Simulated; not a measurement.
# Electronic density of states of twisted h-SiC/h-AlN monolayer on bilayer, 50.57° by layer

Twisted h-SiC/h-AlN monolayer on bilayer, 50.57°. The cell has 222 atoms, relaxed with the functional used here. An LDA calculation by the program (a plane-wave cutoff of 420 eV and 3 × 3 × 1 k-points).

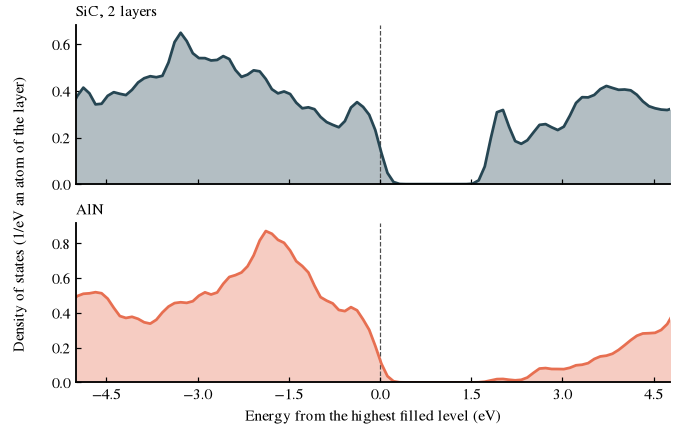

Near the highest filled level the states are shared between the layers. The lowest empty states lie on SiC (97 % of those in the first 0.3 eV). The gap of the stack is 1.8 eV. LDA as a rule gives too small a gap.

Cost of the run (SCF and DOS, LDA, AlSi2C2N, 222 atoms, k-mesh 3×3×1, cutoff 420 eV): 28 s of wall time on 1 × NVIDIA H100 80GB HBM3 with 5 threads of AMD EPYC 7R13 (Zen 3), shared host.
